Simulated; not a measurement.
Molecular dynamics of TiH2Cl3F (part 1 of 3)

TiH2Cl3F, computed with RKS PBE0-D4/def2-SVP.

It belongs to a series of runs on one base structure; here: dynamics from the highest image of the converged band. Figures and captions count atoms from 1; the log counts them from 0 in places.

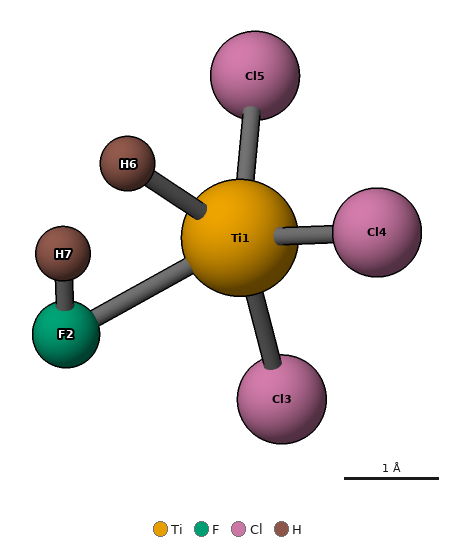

**Figure 1.** The structure as given in the input (ball-and-stick view, seen at a tilt; atoms are numbered from 1 in the order of the input). Sticks mark near contacts. Bond lengths as drawn: Cl–Ti 2.14 to 2.19 Å, F–H 1.02 Å, F–Ti 2.15 Å and H–Ti 1.78 Å.

### Results in brief

- outcome: finished
- mean temperature over the second half: 297 K
- trajectory: 200 steps, 100 fs
- ensemble: nve
- temperature in the input: 300.0 K
- time step: 0.5 fs
- potential energy (last step): −63400.3273 eV
- mean-field energy (last step): −63400.1251 eV
- largest force (length of the vector) (last step): 0.837 eV/Å
- hardware: 4 threads of Arm Neoverse V1, 24 GiB of memory available, shared host
- wall time: 8.3 min (CPU time 31 min)
- peak memory: 0.3 GiB

So short a trajectory is not equilibrated.

### Input file
```yaml
crystal:
  periodic: [false, false, false]
  atoms:
    - { symbol: Ti, position_ang: [-0.329217, 0.0, -0.129281] }
    - { symbol: F, position_ang: [-0.044813, 0.0, 2.000691] }
    - { symbol: Cl, position_ang: [1.85746, 0.0, -0.120753] }
    - { symbol: Cl, position_ang: [-0.960937, 1.758466, -1.178919] }
    - { symbol: Cl, position_ang: [-0.960937, -1.758466, -1.178919] }
    - { symbol: H, position_ang: [-1.812778, 0.0, 0.862271] }
    - { symbol: H, position_ang: [-1.043976, 0.0, 1.806109] }
basis:
  gaussian: { orbitals: def2-SVP }
hamiltonian:
  xc: pbe0
  dispersion: d4
md:
  timestep: 0.5
  n_steps: 200
  ensemble: nve
  temperature: 300.0
  initial_velocities: maxwell_boltzmann
  seed: 2904
```

Command:
```bash
dft run input.yaml --threads 4 --pin off --max-ram 5120MiB --backend cpu --events-out ev --progress --plain --runs-dir out
```

### The program's output
```
Engine: dft, aarch64-unknown-linux-gnu
Functional definition: PBE0
  parameter a = 0.25
  parameter kappa = 0.804
  parameter beta = 0.06672455060314922
  exchange = (1 - a)*pbe_x(kappa = kappa, mu = beta*pi^2/3) + a*exact_x
  correlation = pbe_c(beta = beta)
1165 factors; integrals over basis functions are off by at most 3.3e-4 eV
mean field evaluation 1: about -63397.1500 eV, gradient 3.5e1 eV
mean field evaluation 2: about -63311.0553 eV, gradient 2.4e2 eV
mean field evaluation 4: about -63399.6761 eV, gradient 1.2e1 eV
mean field evaluation 8: about -63400.0527 eV, gradient 1.8e-1 eV
mean field evaluation 16: about -63400.0528 eV, gradient 4.1e-5 eV
mean field -63400.05284596 eV, -2329.9089679899 hartree, gradient 4.1e-5 eV, S^2 0.000000; 0 other end points of the search recorded, 0 dependent functions left out
the calculation of the forces begins
reference -63400.05292539 eV, -2329.9089709087 hartree; 42, 42 occupied and 67, 67 virtual orbitals, 1165 factors
md step     0: t =     0.00 fs  T =   300.0 K  F+E_penalty+E_count = -63400.23307759 eV  E_kin = 0.193890 eV  conserved = -63400.03918759 eV  (32 SCF iters)
these checks for a lower state are left out or cut short: starts, cluster_reference, orbital_swaps, neighbouring_geometries, increment
1165 factors; integrals over basis functions are off by at most 3.3e-4 eV
mean field -63400.05119719 eV, -2329.9089073986 hartree, gradient 2.6e-5 eV, S^2 0.000000; 0 other end points of the search recorded, 0 dependent functions left out
the calculation of the forces begins
reference -63400.05127662 eV, -2329.9089103177 hartree; 42, 42 occupied and 67, 67 virtual orbitals, 1165 factors
md step     1: t =     0.50 fs  T =   297.6 K  F+E_penalty+E_count = -63400.23153821 eV  E_kin = 0.192351 eV  conserved = -63400.03918705 eV  (36 SCF iters, 3 dispersion substeps)
[... from here on the SCF iterations and repeated set-up lines of each step are left out, up to the last step ...]
md step     2: t =     1.00 fs  T =   291.0 K  F+E_penalty+E_count = -63400.22724993 eV  E_kin = 0.188079 eV  conserved = -63400.03917057 eV  (36 SCF iters, 3 dispersion substeps)
md step     3: t =     1.50 fs  T =   280.6 K  F+E_penalty+E_count = -63400.22049682 eV  E_kin = 0.181357 eV  conserved = -63400.03913935 eV  (36 SCF iters, 3 dispersion substeps)
md step     4: t =     2.00 fs  T =   267.2 K  F+E_penalty+E_count = -63400.21179011 eV  E_kin = 0.172693 eV  conserved = -63400.03909703 eV  (36 SCF iters, 3 dispersion substeps)
md step     5: t =     2.50 fs  T =   251.8 K  F+E_penalty+E_count = -63400.20180867 eV  E_kin = 0.162759 eV  conserved = -63400.03904919 eV  (37 SCF iters, 3 dispersion substeps)
md step     6: t =     3.00 fs  T =   235.7 K  F+E_penalty+E_count = -63400.19131076 eV  E_kin = 0.152308 eV  conserved = -63400.03900239 eV  (37 SCF iters, 3 dispersion substeps)
md step     7: t =     3.50 fs  T =   219.8 K  F+E_penalty+E_count = -63400.18103116 eV  E_kin = 0.142068 eV  conserved = -63400.03896317 eV  (29 SCF iters, 3 dispersion substeps)
md step     8: t =     4.00 fs  T =   205.2 K  F+E_penalty+E_count = -63400.17157900 eV  E_kin = 0.132642 eV  conserved = -63400.03893725 eV  (29 SCF iters, 3 dispersion substeps)
md step     9: t =     4.50 fs  T =   192.5 K  F+E_penalty+E_count = -63400.16335020 eV  E_kin = 0.124422 eV  conserved = -63400.03892861 eV  (29 SCF iters, 3 dispersion substeps)
md step    10: t =     5.00 fs  T =   181.9 K  F+E_penalty+E_count = -63400.15646902 eV  E_kin = 0.117530 eV  conserved = -63400.03893858 eV  (36 SCF iters, 3 dispersion substeps)
md step    11: t =     5.50 fs  T =   173.0 K  F+E_penalty+E_count = -63400.15077337 eV  E_kin = 0.111809 eV  conserved = -63400.03896479 eV  (37 SCF iters, 3 dispersion substeps)
md step    12: t =     6.00 fs  T =   165.3 K  F+E_penalty+E_count = -63400.14585983 eV  E_kin = 0.106859 eV  conserved = -63400.03900045 eV  (37 SCF iters, 3 dispersion substeps)
md step    13: t =     6.50 fs  T =   158.1 K  F+E_penalty+E_count = -63400.14119919 eV  E_kin = 0.102166 eV  conserved = -63400.03903350 eV  (36 SCF iters, 3 dispersion substeps)
md step    14: t =     7.00 fs  T =   150.5 K  F+E_penalty+E_count = -63400.13632347 eV  E_kin = 0.097274 eV  conserved = -63400.03904952 eV  (36 SCF iters, 3 dispersion substeps)
md step    15: t =     7.50 fs  T =   142.4 K  F+E_penalty+E_count = -63400.13104906 eV  E_kin = 0.092013 eV  conserved = -63400.03903561 eV  (36 SCF iters, 3 dispersion substeps)
md step    16: t =     8.00 fs  T =   134.1 K  F+E_penalty+E_count = -63400.12566503 eV  E_kin = 0.086677 eV  conserved = -63400.03898762 eV  (37 SCF iters, 3 dispersion substeps)
md step    17: t =     8.50 fs  T =   127.0 K  F+E_penalty+E_count = -63400.12097869 eV  E_kin = 0.082062 eV  conserved = -63400.03891706 eV  (31 SCF iters, 3 dispersion substeps)
md step    18: t =     9.00 fs  T =   122.7 K  F+E_penalty+E_count = -63400.11812640 eV  E_kin = 0.079276 eV  conserved = -63400.03885041 eV  (31 SCF iters, 3 dispersion substeps)
md step    19: t =     9.50 fs  T =   122.8 K  F+E_penalty+E_count = -63400.11816019 eV  E_kin = 0.079341 eV  conserved = -63400.03881963 eV  (29 SCF iters, 3 dispersion substeps)
md step    20: t =    10.00 fs  T =   128.0 K  F+E_penalty+E_count = -63400.12156619 eV  E_kin = 0.082721 eV  conserved = -63400.03884474 eV  (29 SCF iters, 3 dispersion substeps)
md step    21: t =    10.50 fs  T =   137.8 K  F+E_penalty+E_count = -63400.12796845 eV  E_kin = 0.089047 eV  conserved = -63400.03892123 eV  (29 SCF iters, 3 dispersion substeps)
md step    22: t =    11.00 fs  T =   150.4 K  F+E_penalty+E_count = -63400.13620061 eV  E_kin = 0.097179 eV  conserved = -63400.03902174 eV  (30 SCF iters, 3 dispersion substeps)
md step    23: t =    11.50 fs  T =   163.4 K  F+E_penalty+E_count = -63400.14471768 eV  E_kin = 0.105607 eV  conserved = -63400.03911115 eV  (37 SCF iters, 3 dispersion substeps)
md step    24: t =    12.00 fs  T =   174.8 K  F+E_penalty+E_count = -63400.15212879 eV  E_kin = 0.112965 eV  conserved = -63400.03916339 eV  (35 SCF iters, 3 dispersion substeps)
md step    25: t =    12.50 fs  T =   183.2 K  F+E_penalty+E_count = -63400.15760069 eV  E_kin = 0.118431 eV  conserved = -63400.03917010 eV  (35 SCF iters, 3 dispersion substeps)
md step    26: t =    13.00 fs  T =   188.6 K  F+E_penalty+E_count = -63400.16100030 eV  E_kin = 0.121862 eV  conserved = -63400.03913877 eV  (35 SCF iters, 3 dispersion substeps)
md step    27: t =    13.50 fs  T =   191.4 K  F+E_penalty+E_count = -63400.16279494 eV  E_kin = 0.123709 eV  conserved = -63400.03908558 eV  (35 SCF iters, 3 dispersion substeps)
md step    28: t =    14.00 fs  T =   193.1 K  F+E_penalty+E_count = -63400.16381142 eV  E_kin = 0.124783 eV  conserved = -63400.03902836 eV  (35 SCF iters, 3 dispersion substeps)
md step    29: t =    14.50 fs  T =   194.9 K  F+E_penalty+E_count = -63400.16495993 eV  E_kin = 0.125978 eV  conserved = -63400.03898201 eV  (37 SCF iters, 3 dispersion substeps)
md step    30: t =    15.00 fs  T =   198.1 K  F+E_penalty+E_count = -63400.16699326 eV  E_kin = 0.128037 eV  conserved = -63400.03895638 eV  (37 SCF iters, 3 dispersion substeps)
md step    31: t =    15.50 fs  T =   203.3 K  F+E_penalty+E_count = -63400.17033696 eV  E_kin = 0.131380 eV  conserved = -63400.03895662 eV  (36 SCF iters, 3 dispersion substeps)
md step    32: t =    16.00 fs  T =   210.5 K  F+E_penalty+E_count = -63400.17499841 eV  E_kin = 0.136015 eV  conserved = -63400.03898295 eV  (36 SCF iters, 3 dispersion substeps)
md step    33: t =    16.50 fs  T =   219.0 K  F+E_penalty+E_count = -63400.18055710 eV  E_kin = 0.141526 eV  conserved = -63400.03903077 eV  (36 SCF iters, 3 dispersion substeps)
md step    34: t =    17.00 fs  T =   227.7 K  F+E_penalty+E_count = -63400.18623538 eV  E_kin = 0.147144 eV  conserved = -63400.03909113 eV  (36 SCF iters, 3 dispersion substeps)
md step    35: t =    17.50 fs  T =   235.0 K  F+E_penalty+E_count = -63400.19104714 eV  E_kin = 0.151897 eV  conserved = -63400.03915023 eV  (36 SCF iters, 3 dispersion substeps)
md step    36: t =    18.00 fs  T =   239.6 K  F+E_penalty+E_count = -63400.19401956 eV  E_kin = 0.154828 eV  conserved = -63400.03919145 eV  (36 SCF iters, 3 dispersion substeps)
md step    37: t =    18.50 fs  T =   240.2 K  F+E_penalty+E_count = -63400.19445730 eV  E_kin = 0.155258 eV  conserved = -63400.03919915 eV  (31 SCF iters, 3 dispersion substeps)
md step    38: t =    19.00 fs  T =   236.8 K  F+E_penalty+E_count = -63400.19218625 eV  E_kin = 0.153021 eV  conserved = -63400.03916508 eV  (37 SCF iters, 3 dispersion substeps)
md step    39: t =    19.50 fs  T =   229.9 K  F+E_penalty+E_count = -63400.18767773 eV  E_kin = 0.148582 eV  conserved = -63400.03909529 eV  (36 SCF iters, 3 dispersion substeps)
md step    40: t =    20.00 fs  T =   221.2 K  F+E_penalty+E_count = -63400.18195341 eV  E_kin = 0.142941 eV  conserved = -63400.03901194 eV  (36 SCF iters, 3 dispersion substeps)
md step    41: t =    20.50 fs  T =   212.4 K  F+E_penalty+E_count = -63400.17624520 eV  E_kin = 0.137298 eV  conserved = -63400.03894704 eV  (36 SCF iters, 3 dispersion substeps)
md step    42: t =    21.00 fs  T =   205.2 K  F+E_penalty+E_count = -63400.17151742 eV  E_kin = 0.132591 eV  conserved = -63400.03892654 eV  (36 SCF iters, 3 dispersion substeps)
md step    43: t =    21.50 fs  T =   199.8 K  F+E_penalty+E_count = -63400.16808016 eV  E_kin = 0.129124 eV  conserved = -63400.03895582 eV  (36 SCF iters, 3 dispersion substeps)
md step    44: t =    22.00 fs  T =   195.7 K  F+E_penalty+E_count = -63400.16550693 eV  E_kin = 0.126490 eV  conserved = -63400.03901662 eV  (36 SCF iters, 3 dispersion substeps)
md step    45: t =    22.50 fs  T =   191.6 K  F+E_penalty+E_count = -63400.16290201 eV  E_kin = 0.123824 eV  conserved = -63400.03907796 eV  (36 SCF iters, 3 dispersion substeps)
md step    46: t =    23.00 fs  T =   186.1 K  F+E_penalty+E_count = -63400.15935970 eV  E_kin = 0.120247 eV  conserved = -63400.03911280 eV  (37 SCF iters, 3 dispersion substeps)
md step    47: t =    23.50 fs  T =   178.3 K  F+E_penalty+E_count = -63400.15437282 eV  E_kin = 0.115264 eV  conserved = -63400.03910902 eV  (36 SCF iters, 3 dispersion substeps)
md step    48: t =    24.00 fs  T =   168.6 K  F+E_penalty+E_count = -63400.14802249 eV  E_kin = 0.108952 eV  conserved = -63400.03907057 eV  (36 SCF iters, 3 dispersion substeps)
md step    49: t =    24.50 fs  T =   157.7 K  F+E_penalty+E_count = -63400.14092429 eV  E_kin = 0.101913 eV  conserved = -63400.03901172 eV  (36 SCF iters, 3 dispersion substeps)
md step    50: t =    25.00 fs  T =   147.1 K  F+E_penalty+E_count = -63400.13401117 eV  E_kin = 0.095061 eV  conserved = -63400.03895008 eV  (29 SCF iters, 3 dispersion substeps)
md step    51: t =    25.50 fs  T =   138.3 K  F+E_penalty+E_count = -63400.12826051 eV  E_kin = 0.089360 eV  conserved = -63400.03890099 eV  (29 SCF iters, 3 dispersion substeps)
md step    52: t =    26.00 fs  T =   132.4 K  F+E_penalty+E_count = -63400.12444941 eV  E_kin = 0.085574 eV  conserved = -63400.03887532 eV  (29 SCF iters, 3 dispersion substeps)
md step    53: t =    26.50 fs  T =   130.1 K  F+E_penalty+E_count = -63400.12298141 eV  E_kin = 0.084103 eV  conserved = -63400.03887818 eV  (29 SCF iters, 3 dispersion substeps)
md step    54: t =    27.00 fs  T =   131.4 K  F+E_penalty+E_count = -63400.12380396 eV  E_kin = 0.084894 eV  conserved = -63400.03890946 eV  (29 SCF iters, 3 dispersion substeps)
md step    55: t =    27.50 fs  T =   135.3 K  F+E_penalty+E_count = -63400.12641853 eV  E_kin = 0.087456 eV  conserved = -63400.03896278 eV  (29 SCF iters, 3 dispersion substeps)
md step    56: t =    28.00 fs  T =   140.7 K  F+E_penalty+E_count = -63400.12998844 eV  E_kin = 0.090963 eV  conserved = -63400.03902592 eV  (31 SCF iters, 3 dispersion substeps)
md step    57: t =    28.50 fs  T =   146.2 K  F+E_penalty+E_count = -63400.13353920 eV  E_kin = 0.094458 eV  conserved = -63400.03908159 eV  (29 SCF iters, 3 dispersion substeps)
md step    58: t =    29.00 fs  T =   150.3 K  F+E_penalty+E_count = -63400.13623257 eV  E_kin = 0.097122 eV  conserved = -63400.03911063 eV  (36 SCF iters, 3 dispersion substeps)
md step    59: t =    29.50 fs  T =   152.5 K  F+E_penalty+E_count = -63400.13766018 eV  E_kin = 0.098562 eV  conserved = -63400.03909835 eV  (37 SCF iters, 3 dispersion substeps)
md step    60: t =    30.00 fs  T =   153.2 K  F+E_penalty+E_count = -63400.13805745 eV  E_kin = 0.099014 eV  conserved = -63400.03904300 eV  (37 SCF iters, 3 dispersion substeps)
md step    61: t =    30.50 fs  T =   153.7 K  F+E_penalty+E_count = -63400.13831322 eV  E_kin = 0.099352 eV  conserved = -63400.03896165 eV  (29 SCF iters, 3 dispersion substeps)
md step    62: t =    31.00 fs  T =   156.0 K  F+E_penalty+E_count = -63400.13969431 eV  E_kin = 0.100807 eV  conserved = -63400.03888748 eV  (29 SCF iters, 3 dispersion substeps)
md step    63: t =    31.50 fs  T =   161.7 K  F+E_penalty+E_count = -63400.14333752 eV  E_kin = 0.104482 eV  conserved = -63400.03885509 eV  (29 SCF iters, 3 dispersion substeps)
md step    64: t =    32.00 fs  T =   171.5 K  F+E_penalty+E_count = -63400.14972885 eV  E_kin = 0.110847 eV  conserved = -63400.03888197 eV  (29 SCF iters, 3 dispersion substeps)
md step    65: t =    32.50 fs  T =   184.9 K  F+E_penalty+E_count = -63400.15844644 eV  E_kin = 0.119490 eV  conserved = -63400.03895690 eV  (29 SCF iters, 3 dispersion substeps)
md step    66: t =    33.00 fs  T =   200.0 K  F+E_penalty+E_count = -63400.16832058 eV  E_kin = 0.129270 eV  conserved = -63400.03905010 eV  (36 SCF iters, 3 dispersion substeps)
md step    67: t =    33.50 fs  T =   214.7 K  F+E_penalty+E_count = -63400.17789934 eV  E_kin = 0.138772 eV  conserved = -63400.03912697 eV  (37 SCF iters, 3 dispersion substeps)
md step    68: t =    34.00 fs  T =   227.1 K  F+E_penalty+E_count = -63400.18597042 eV  E_kin = 0.146804 eV  conserved = -63400.03916658 eV  (36 SCF iters, 3 dispersion substeps)
md step    69: t =    34.50 fs  T =   236.3 K  F+E_penalty+E_count = -63400.19189134 eV  E_kin = 0.152725 eV  conserved = -63400.03916604 eV  (36 SCF iters, 3 dispersion substeps)
md step    70: t =    35.00 fs  T =   242.2 K  F+E_penalty+E_count = -63400.19564861 eV  E_kin = 0.156513 eV  conserved = -63400.03913586 eV  (37 SCF iters, 3 dispersion substeps)
md step    71: t =    35.50 fs  T =   245.4 K  F+E_penalty+E_count = -63400.19770631 eV  E_kin = 0.158614 eV  conserved = -63400.03909190 eV  (36 SCF iters, 3 dispersion substeps)
md step    72: t =    36.00 fs  T =   247.1 K  F+E_penalty+E_count = -63400.19876296 eV  E_kin = 0.159714 eV  conserved = -63400.03904888 eV  (37 SCF iters, 3 dispersion substeps)
md step    73: t =    36.50 fs  T =   248.3 K  F+E_penalty+E_count = -63400.19951694 eV  E_kin = 0.160500 eV  conserved = -63400.03901728 eV  (36 SCF iters, 3 dispersion substeps)
md step    74: t =    37.00 fs  T =   249.9 K  F+E_penalty+E_count = -63400.20049380 eV  E_kin = 0.161491 eV  conserved = -63400.03900269 eV  (36 SCF iters, 3 dispersion substeps)
md step    75: t =    37.50 fs  T =   252.1 K  F+E_penalty+E_count = -63400.20194963 eV  E_kin = 0.162942 eV  conserved = -63400.03900718 eV  (31 SCF iters, 3 dispersion substeps)
md step    76: t =    38.00 fs  T =   255.0 K  F+E_penalty+E_count = -63400.20383855 eV  E_kin = 0.164811 eV  conserved = -63400.03902797 eV  (36 SCF iters, 3 dispersion substeps)
md step    77: t =    38.50 fs  T =   258.0 K  F+E_penalty+E_count = -63400.20583830 eV  E_kin = 0.166777 eV  conserved = -63400.03906154 eV  (36 SCF iters, 3 dispersion substeps)
md step    78: t =    39.00 fs  T =   260.4 K  F+E_penalty+E_count = -63400.20741030 eV  E_kin = 0.168308 eV  conserved = -63400.03910233 eV  (36 SCF iters, 3 dispersion substeps)
md step    79: t =    39.50 fs  T =   261.1 K  F+E_penalty+E_count = -63400.20789305 eV  E_kin = 0.168750 eV  conserved = -63400.03914313 eV  (37 SCF iters, 3 dispersion substeps)
md step    80: t =    40.00 fs  T =   259.1 K  F+E_penalty+E_count = -63400.20662190 eV  E_kin = 0.167446 eV  conserved = -63400.03917589 eV  (36 SCF iters, 3 dispersion substeps)
md step    81: t =    40.50 fs  T =   253.6 K  F+E_penalty+E_count = -63400.20306649 eV  E_kin = 0.163876 eV  conserved = -63400.03919096 eV  (36 SCF iters, 3 dispersion substeps)
md step    82: t =    41.00 fs  T =   244.2 K  F+E_penalty+E_count = -63400.19697724 eV  E_kin = 0.157796 eV  conserved = -63400.03918097 eV  (36 SCF iters, 3 dispersion substeps)
md step    83: t =    41.50 fs  T =   231.1 K  F+E_penalty+E_count = -63400.18850569 eV  E_kin = 0.149364 eV  conserved = -63400.03914210 eV  (36 SCF iters, 3 dispersion substeps)
md step    84: t =    42.00 fs  T =   215.4 K  F+E_penalty+E_count = -63400.17826068 eV  E_kin = 0.139183 eV  conserved = -63400.03907765 eV  (37 SCF iters, 3 dispersion substeps)
```
